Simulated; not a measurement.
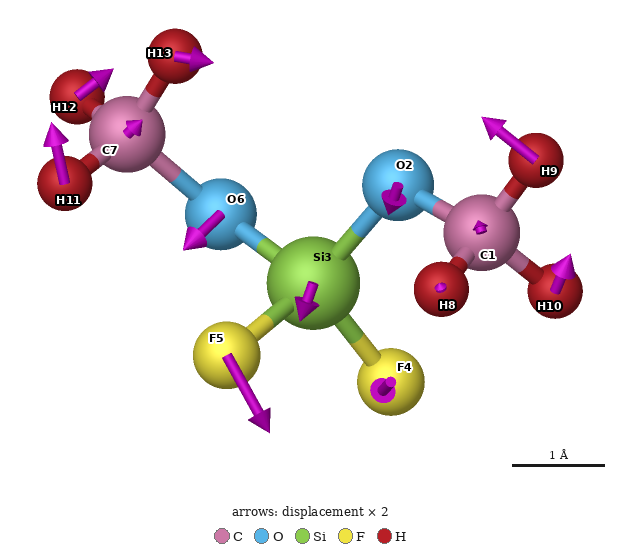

This is a relaxation of C2H6F2O2Si (coarse preliminary run). The starting structure is drawn; purple arrows show the displacements, 2 times their true length. The two geometries are superimposed by the best rigid fit.

A ball-and-stick model, seen at a tilt.

The start comes from a force field.

Theory: RKS PBE-D4/def2-SVP.

Input file:
```yaml
crystal:
  periodic: [false, false, false]
  atoms:
    - {symbol: C, position_ang: [-1.885100, -0.211800, 1.303600]}
    - {symbol: O, position_ang: [-1.074800, -0.262100, 0.170800]}
    - {symbol: Si, position_ang: [0.178600, 0.791100, 0.088600]}
    - {symbol: F, position_ang: [-0.260100, 2.295400, 0.245800]}
    - {symbol: F, position_ang: [1.205300, 0.448400, 1.294700]}
    - {symbol: O, position_ang: [1.032000, 0.649100, -1.328200]}
    - {symbol: C, position_ang: [1.720000, -0.590900, -1.576800]}
    - {symbol: H, position_ang: [-1.359900, -0.350100, 2.220700]}
    - {symbol: H, position_ang: [-2.709100, -0.910800, 1.225800]}
    - {symbol: H, position_ang: [-2.423700, 0.812800, 1.361900]}
    - {symbol: H, position_ang: [2.458900, -0.792500, -0.811300]}
    - {symbol: H, position_ang: [2.202100, -0.511300, -2.540200]}
    - {symbol: H, position_ang: [0.936300, -1.402200, -1.640500]}
basis:
  gaussian: {orbitals: def2-SVP}
hamiltonian: {xc: pbe, dispersion: d4}
relax: {f_tol: 0.03, max_steps: 200}
```

Run as
```bash
dft run in.yaml --threads 4 --pin off --events-out ev --progress --plain --max-ram 11315MiB
```

Question: Describe the change and its energy.

Answer: After 12 accepted moves (13 points after the start) the energy has fallen by 6.50 kcal/mol. Largest force component: 2.2 eV/Å at the start, 0.014 eV/Å at the end. The line search rejected the trial step at point 6 of the run, counted from 0. The forces were under the threshold at step 5 (counted from 0), but the run went on from there. The largest move after the best rigid fit is that of F5, 0.49 Å. Largest moves by element: F 0.49 Å, H 0.38 Å, O 0.32 Å, Si 0.23 Å, C 0.12 Å. Some distances before and after: C1–H10 1.159 → 1.112 Å, C1–H8 1.066 → 1.112 Å, Si3–F4 1.575 → 1.616 Å, C1–O2 1.394 → 1.422 Å. Bond angles that change, for instance: Si3–O6–C7 117.8° → 125.1°, F5–Si3–O6 106.9° → 112.8°, H9–C1–H10 102.7° → 108.3°. Among other motions, groups turn about Si3–O6 by about 25°. The run took 26 s on 4 threads of Arm Neoverse V1 (shared host).
